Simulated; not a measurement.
# Calculations on AlH3SClF

**1. Relaxation**

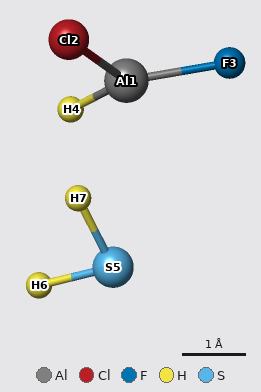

This is the input geometry for a relaxation of AlH3SClF. The picture is a ball-and-stick view, seen from a free direction.

The run was meant to prepare an end point of a later path (reaction) calculation, from a guessed geometry; whether the relaxed structure still is that end point isn't judged here.

Method: RKS PBE-D4/def2-SVP.

Input
```yaml
crystal:
  periodic: [false, false, false]
  atoms:
    - { symbol: Al, position_ang: [0.054923, 0.265761, -0.030691] }
    - { symbol: Cl, position_ang: [-0.061993, 0.342817, 2.164439] }
    - { symbol: F, position_ang: [1.53605, 0.646246, -0.707835] }
    - { symbol: H, position_ang: [-1.246641, 0.123095, -0.914066] }
    - { symbol: S, position_ang: [0.301142, -3.0689, 0.800326] }
    - { symbol: H, position_ang: [-1.039425, -3.223872, 0.606175] }
    - { symbol: H, position_ang: [0.089243, -2.209047, 1.867852] }
basis:
  gaussian: { orbitals: def2-SVP }
hamiltonian:
  xc: pbe
  dispersion: d4
relax:
  f_tol: 0.03
  max_steps: 50
```

Command:
```bash
dft run input.yaml --threads 1 --pin off --max-ram 2048MiB --backend cpu --events-out ev --progress --plain --runs-dir out
```

**What does the optimiser find from here?**

After 19 accepted moves (22 points after the start) the energy has fallen by 9.56 kcal/mol. The largest force component goes from 1 to 0.013 eV/Å. The line search rejected the trial steps at points 11, 13, 15 of the run, counted from 0. The forces were under the threshold at step 10 (counted from 0), but the run went on from there. H7 moves most after the best rigid fit: 0.76 Å. Largest moves by element: H 0.76 Å, S 0.65 Å, F 0.56 Å, Cl 0.44 Å, Al 0.34 Å. Some distances before and after: Al1–S5 3.445 → 2.576 Å, Al1–Cl2 2.200 → 2.138 Å, S5–H7 1.387 → 1.365 Å, Al1–F3 1.672 → 1.685 Å. New bonds form, among them: Al1–S5 (3.45 → 2.58 Å). The run took 26 s on 1 thread of Intel(R) Xeon(R) 6975P-C (Granite Rapids), with other jobs on the host, peak memory 0.15 GiB.

The structure at the end:

```xyz
7

Al   -0.0509   -0.0429    0.0763
Cl   -0.4960    0.4156    2.1169
F     1.5546    0.2039   -0.3728
H    -1.1939    0.0473   -1.0195
S     0.1376   -2.5927    0.3935
H    -1.0810   -2.7168    0.9946
H     0.7628   -2.4383    1.5972
```

After the run, drawn alike:

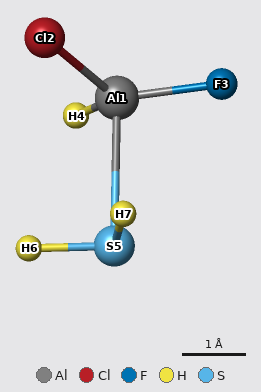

Limits of the set-up: the start holds two separate molecules, 2.6 Å apart at their closest, whose relative position is a soft coordinate.

**2. Relaxation**

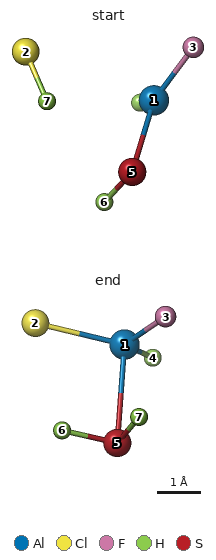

The structure of AlH3SClF before (top) and after (bottom) a relaxation, at one scale.

The picture is a ball-and-stick view, seen at a tilt.

The run was meant to prepare an end point of a later path (reaction) calculation, from a guessed geometry; whether the relaxed structure still is that end point isn't judged here.

All numbers below come from RKS PBE-D4/def2-SVP. (no spin polarisation; force threshold 0.03 eV/Å; at most 50 steps)

Describe what moved and what it gained.

Answer. H7 moves most after the best rigid fit: 2.49 Å. By element the largest moves are H 2.49 Å, Cl 1.26 Å, Al 0.85 Å, F 0.78 Å, S 0.54 Å. Near-neighbour distances that change, for instance: Cl2–H7 1.346 → 3.904 Å, Al1–Cl2 3.422 → 2.140 Å, S5–H7 2.596 → 1.365 Å, Al1–S5 2.248 → 2.584 Å. New bonds form, among them: Al1–Cl2 (3.42 → 2.14 Å), S5–H7 (2.60 → 1.37 Å). Bonds break, among them: Cl2–H7 (1.35 → 3.90 Å). Bond angles that change, for instance: F3–Al1–S5 115.0° → 92.6°, H4–Al1–S5 123.1° → 105.0°, Al1–S5–H6 92.1° → 89.3°. Over 41 accepted moves (47 points after the start) the energy falls by 22.1 kcal/mol. Largest force component: 0.78 eV/Å at the start, 0.02 eV/Å at the end. The line search rejected the trial steps at points 11, 25, 31, 34, 45, 46 of the run, counted from 0. The forces were under the threshold at step 21 (counted from 0), but the run went on from there.

Limits of the set-up: the start holds two separate molecules, 2.6 Å apart at their closest, whose relative position is a soft coordinate.

**3. Path**

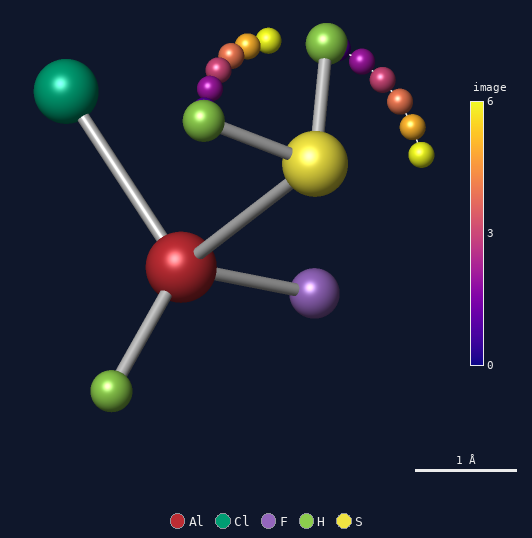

A search for the minimum-energy path of AlH3SClF by the nudged elastic band. Images are numbered from 0 (start) to 6 (end). The start is drawn whole; smaller spheres mark the moving atoms (H) in the later images, joined by lines and coloured by the number of the image. Style: ball-and-stick. Shown from a free direction.

Computed with RKS PBE-D4/def2-SVP.

Input file:
```yaml
crystal:
  periodic: [false, false, false]
  atoms:
    - { symbol: Al, position_ang: [-0.040211, -0.045634, 0.070883] }
    - { symbol: Cl, position_ang: [-0.501938, 0.42738, 2.104409] }
    - { symbol: F, position_ang: [1.571053, 0.188505, -0.3642] }
    - { symbol: H, position_ang: [-1.172124, 0.045573, -1.036401] }
    - { symbol: S, position_ang: [0.128959, -2.594703, 0.404228] }
    - { symbol: H, position_ang: [-1.096075, -2.707693, 0.994343] }
    - { symbol: H, position_ang: [0.743635, -2.437328, 1.612939] }
basis:
  gaussian: { orbitals: def2-SVP }
hamiltonian:
  xc: pbe
  dispersion: d4
neb:
  order_check: false
  images: 5
  f_tol: 0.05
  max_iterations: 60
  final_atoms:
    - { symbol: Al, position_ang: [-0.13866417, -0.07151445, 0.0909752] }
    - { symbol: Cl, position_ang: [-0.98427481, 0.4836142, 1.97714701] }
    - { symbol: F, position_ang: [1.55249187, -0.09647233, 0.06824747] }
    - { symbol: H, position_ang: [-0.92527449, 0.20485152, -1.25539359] }
    - { symbol: S, position_ang: [-0.2897695, -2.62772682, 0.44027898] }
    - { symbol: H, position_ang: [-0.6279977, -2.4123635, 1.74658668] }
    - { symbol: H, position_ang: [1.04678779, -2.60428862, 0.71835926] }
  initial_path:
    images:
      - { positions_ang: [[-0.040211, -0.045634, 0.070883], [-0.501938, 0.42738, 2.104409], [1.571053, 0.188505, -0.3642], [-1.172124, 0.045573, -1.036401], [0.128959, -2.594703, 0.404228], [-1.096075, -2.707693, 0.994343], [0.743635, -2.437328, 1.612939]] }
      - { positions_ang: [[-0.01038023, -0.03602053, 0.03932349], [-0.34017411, 0.30167765, 2.25443596], [1.5583702, 0.09605321, -0.51931461], [-1.20825702, 0.03343904, -0.9705984], [0.10293033, -2.53787876, 0.55168679], [-0.96817306, -2.88184755, 0.66068994], [0.49898289, -2.09932306, 1.76997782]] }
      - { positions_ang: [[0.01945054, -0.02640707, 0.00776398], [-0.17841021, 0.17597529, 2.40446291], [1.54568739, 0.00360142, -0.67442921], [-1.24439003, 0.02130508, -0.90479579], [0.07690166, -2.48105451, 0.69914558], [-0.84027112, -3.05600209, 0.32703689], [0.25433077, -1.76131812, 1.92701665]] }
      - { positions_ang: [[0.04928131, -0.0167936, -0.02379554], [-0.01664632, 0.05027294, 2.55448987], [1.53300459, -0.08885037, -0.82954382], [-1.28052305, 0.00917111, -0.83899319], [0.050873, -2.42423027, 0.84660437], [-0.71236918, -3.23015664, -0.00661617], [0.00967866, -1.42331317, 2.08405547]] }
      - { positions_ang: [[-0.01336718, -0.03503388, 0.01446138], [-0.33918915, 0.19472002, 2.36204225], [1.53950035, -0.09139102, -0.53028006], [-1.16210686, 0.07439792, -0.97779332], [-0.0626745, -2.49206245, 0.71116257], [-0.68424535, -2.95755893, 0.57778478], [0.3553817, -1.81697166, 1.6288234]] }
      - { positions_ang: [[-0.07601567, -0.05327417, 0.05271829], [-0.66173198, 0.33916711, 2.16959463], [1.54599611, -0.09393168, -0.23101629], [-1.04369068, 0.13962472, -1.11659346], [-0.176222, -2.55989464, 0.57572077], [-0.65612152, -2.68496121, 1.16218573], [0.70108475, -2.21063014, 1.17359133]] }
      - { positions_ang: [[-0.13866417, -0.07151445, 0.0909752], [-0.98427481, 0.4836142, 1.97714701], [1.55249187, -0.09647233, 0.06824747], [-0.92527449, 0.20485152, -1.25539359], [-0.2897695, -2.62772682, 0.44027898], [-0.6279977, -2.4123635, 1.74658668], [1.04678779, -2.60428862, 0.71835926]] }
```

Command:
```bash
dft run input.yaml --threads 1 --pin off --max-ram 2048MiB --backend cpu --events-out ev --progress --plain --runs-dir out
```

### Describe the path and its energy.

No bond forms or breaks between the ends. No barrier shows: the energy is highest at the start, and the end lies 0.70 kcal/mol below the start. The band converged in 17 iterations. The largest component of the band force went from 68 to 0.036 eV/Å.
